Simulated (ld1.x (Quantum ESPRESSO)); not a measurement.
**A TM potential for tin, from input to tests**

Aim: build the potential from the settings below, then test how well it stands in for the atom: other configurations, scattering, ghost states and the plane-wave cutoff that it needs.

Program: ld1.x (Quantum ESPRESSO) 7.5. Reference atom: LDA (PW92), scalar-relativistic, spherical and spin-unpolarised. All values are calculated.

### 1 Settings

The settings as typed:

```
element                 : tin (Sn, Z = 50)
type                    : norm-conserving Troullier–Martins (Kleinman–Bylander form)
frozen core             : [Kr]
valence charge          : 14
reference configuration : 4d10 5s2 5p2
partial waves           : 5s (bound): rc 2.05 bohr; 5p (bound): rc 1.75 bohr; 4d (bound): rc 1.00 bohr
local potential         : the d channel
core correction         : a·sin(br)/r model core inside 0.50 bohr
```

An earlier all-electron run gives the scale for the radii.

All-electron outer shells of the reference configuration (LDA (PW92), scalar-relativistic, ld1.x):

```csv
shell,level (eV),outermost node (bohr),outermost maximum (bohr)
4s,-133.66,0.40,0.74
4p,-89.56,0.41,0.79
4d,-25.90,0.39,0.88
5s,-10.81,0.98,2.01
5p,-3.87,1.09,2.55
```

### 2 Generating the potential

Input file Sn.in:

```
 &input
   title='Sn', zed=50., rel=1, dft='PW', iswitch=3,
   config='[Kr] 4d10 5s2 5p2',
   nld=3, rlderiv=2.25, eminld=-4.0, emaxld=5.0, deld=0.02
 /
 &inputp
   pseudotype=2, tm=.true., lloc=2,
   nlcc=.true., rcore=0.50,
   file_pseudopw='Sn.UPF', file_wfcaegen='ae.wfc', file_wfcncgen='nc.wfc', file_beta='beta', file_chi='chi'
 /
3
5S  1  0   2.00   0.00  2.05  2.05  0.0
5P  2  1   2.00   0.00  1.75  1.75  0.0
4D  3  2  10.00   0.00  1.00  1.00  0.0
 &test
   configts(1)='4d10 5s2 5p2'
 /
```

Run with:

```console
$ ld1.x < Sn.in > Sn.out
```

Output in Sn.out (without the banner and most projector matrices):

```text
     Program LD1 v.7.5
     --------------------------- All-electron run ----------------------------

     Sn
     scalar relativistic calculation

     atomic number is 50.00
     dft =PW   lsd =0 sic =0 latt =0  beta=0.20 tr2=1.0E-14
     Exchange-correlation= PW
                           (   1   4   0   0   0   0   0)
     mesh =1243 r(mesh) = 100.78374 a.u. xmin = -7.00 dx = 0.01250
     1 Ry =  13.60569312 eV, c = 137.03599908

     n l     nl                  e(Ry)          e(Ha)          e(eV)
     1 0     1S 1( 2.00)     -2130.0013     -1065.0006    -28980.1438
     2 0     2S 1( 2.00)      -321.6207      -160.8104     -4375.8727
     2 1     2P 1( 6.00)      -288.8957      -144.4479     -3930.6266
     3 0     3S 1( 2.00)       -62.0248       -31.0124      -843.8910
     3 1     3P 1( 6.00)       -51.3300       -25.6650      -698.3808
     4 0     4S 1( 2.00)        -9.8236        -4.9118      -133.6574
     4 1     4P 1( 6.00)        -6.5827        -3.2914       -89.5628
     3 2     3D 1(10.00)       -34.8155       -17.4077      -473.6889
     4 2     4D 1(10.00)        -1.9039        -0.9520       -25.9040
     5 0     5S 1( 2.00)        -0.7946        -0.3973       -10.8106
     5 1     5P 1( 2.00)        -0.2843        -0.1421        -3.8677

     final scf error:  7.7E-15 reached in  29 iterations

     Etot =  -12343.733368 Ry,   -6171.866684 Ha, -167945.048200 eV

     Ekin =   12884.596380 Ry,    6442.298190 Ha,  175303.864366 eV
     Encl =  -29860.120378 Ry,  -14930.060189 Ha, -406267.634484 eV
     Eh   =    4950.550539 Ry,    2475.275270 Ha,   67355.671425 eV
     Exc  =    -318.759909 Ry,    -159.379955 Ha,   -4336.949507 eV

     normalization and overlap integrals

     s(1S/1S) =  1.000000  <r> =   0.0291  <r2> =    0.0011  r(max) =   0.0188
     s(2S/2S) =  1.000000  <r> =   0.1256  <r2> =    0.0186  r(max) =   0.1068
     s(2P/2P) =  1.000000  <r> =   0.1096  <r2> =    0.0147  r(max) =   0.0853
     s(3S/3S) =  1.000000  <r> =   0.3399  <r2> =    0.1321  r(max) =   0.3090
     s(3P/3P) =  1.000000  <r> =   0.3381  <r2> =    0.1327  r(max) =   0.3013
     s(4S/4S) =  1.000000  <r> =   0.8183  <r2> =    0.7583  r(max) =   0.7412
     s(4P/4P) =  1.000000  <r> =   0.8858  <r2> =    0.8977  r(max) =   0.7890
     s(3D/3D) =  1.000000  <r> =   0.3148  <r2> =    0.1177  r(max) =   0.2498
     s(4D/4D) =  1.000000  <r> =   1.1010  <r2> =    1.4446  r(max) =   0.8829
     s(5S/5S) =  1.000000  <r> =   2.3833  <r2> =    6.4960  r(max) =   2.0147
     s(5P/5P) =  1.000000  <r> =   3.2214  <r2> =   12.1613  r(max) =   2.5548

     ------------------------ End of All-electron run ------------------------

     --------------------- Generating NC pseudopotential ---------------------

      Generating local pot.: lloc=2, matching radius rcloc =   1.0000

      Computing core charge for nlcc:

       r > 0.50 : true rho core
       r < 0.50 : rho core = a sin(br)/r    a=  68.82  b=   4.99

      Integrated core pseudo-charge :  16.28

      Wfc   5S  rcut= 2.040  Using Troullier-Martins method

      Wfc   5P  rcut= 1.756  Using Troullier-Martins method

     ------------------- End of pseudopotential generation -------------------

     [... the all-electron block is printed once more ...]


     Computing logarithmic derivative in   2.24061
     Computing logarithmic derivative in   2.24061
     Computing the partial wave expansion
     R is outside the sphere for l=    0 j= 0.00
     R is outside the sphere for l=    1 j= 0.00
       no projector for channel:   2

     ---------------------- Testing the pseudopotential ----------------------

     Sn
     scalar relativistic calculation

     atomic number is 50.00   valence charge is 14.00
     dft =PW   lsd =0 sic =0 latt =0  beta=0.20 tr2=1.0E-14
     mesh =1243 r(mesh) = 100.78374 xmin = -7.00 dx = 0.01250

     n l     nl             e AE (Ry)        e PS (Ry)    De AE-PS (Ry)
     3 2     4D   1(10.00)       -1.90391       -1.90389       -0.00002
     1 0     5S   1( 2.00)       -0.79456       -0.79457        0.00000
     2 1     5P   1( 2.00)       -0.28427       -0.28426       -0.00001

     eps = 6.2E-15  iter = 12

     Etot =  -12343.733368 Ry,   -6171.866684 Ha, -167945.048200 eV
     Etotps =  -182.191943 Ry,     -91.095972 Ha,   -2478.847669 eV

     Ekin =     102.817939 Ry,      51.408969 Ha,    1398.909322 eV
     Encl =    -339.701730 Ry,    -169.850865 Ha,   -4621.877494 eV
     Ehrt =     119.696881 Ry,      59.848440 Ha,    1628.559028 eV
     Ecxc =     -67.656920 Ry,     -33.828460 Ha,    -920.519288 eV
     (Ecc =     -44.028307 Ry,     -22.014154 Ha,    -599.035637 eV)
     Epseu=       2.651887 Ry,       1.325944 Ha,      36.080763 eV

     ---------------------- End of pseudopotential test ----------------------
```

Wall time 3.8 s (1 thread of Neoverse-N1, shared host). This counts the later configuration tests of the new file too.

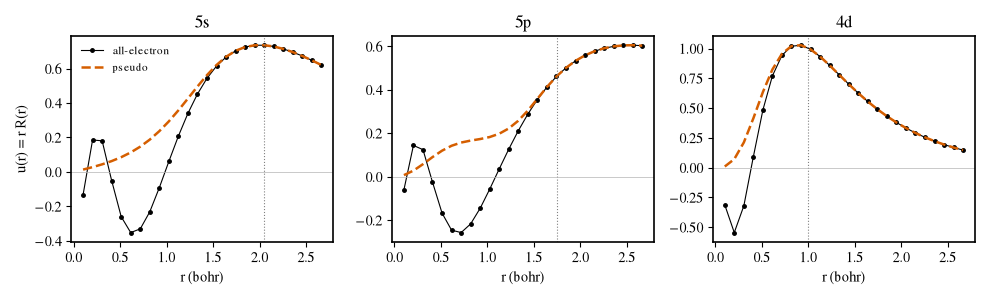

Bound waves of the atom and their pseudo partners (5s, 5p, 4d), with the matching radii dotted. The curves join 26 sampled radii, too few to resolve the innermost nodes.

(Continued in part 2 of 2.)
